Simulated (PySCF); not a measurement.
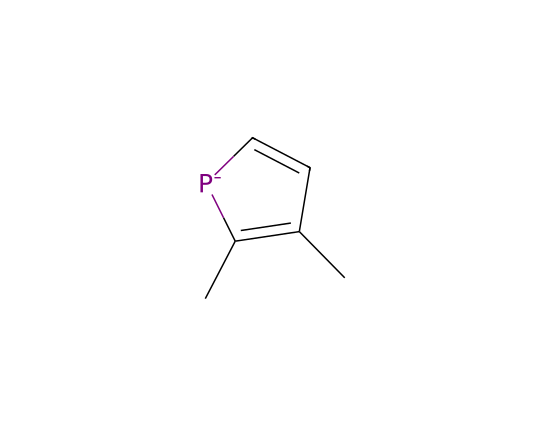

The species has charge −1 and is a spin singlet. The computed structure is the end point of a GFN2-xTB optimisation. No frequency run is at hand to confirm it as a minimum. Method: PBE0/def2-SVPD, gas phase (PySCF 2.14.0).

Computed properties:

The species is C₆H₈P⁻ (`Cc1cc[p-]c1C`).
- HOMO energy (Kohn–Sham orbital): −0.28 eV
- mean static polarisability: 108.9 bohr³

The geometry is semi-empirical. Around P such bond lengths and angles can be off by a tenth of an ångström or more and by several degrees, and values that hang on the shape move with them.

The TDDFT PBE0/def2-SVPD run behind this (15 atoms in its input) needed 33 s (wall time) on one thread of Arm Neoverse V1, with a peak memory of 0.82 GiB. The host was shared with other jobs.
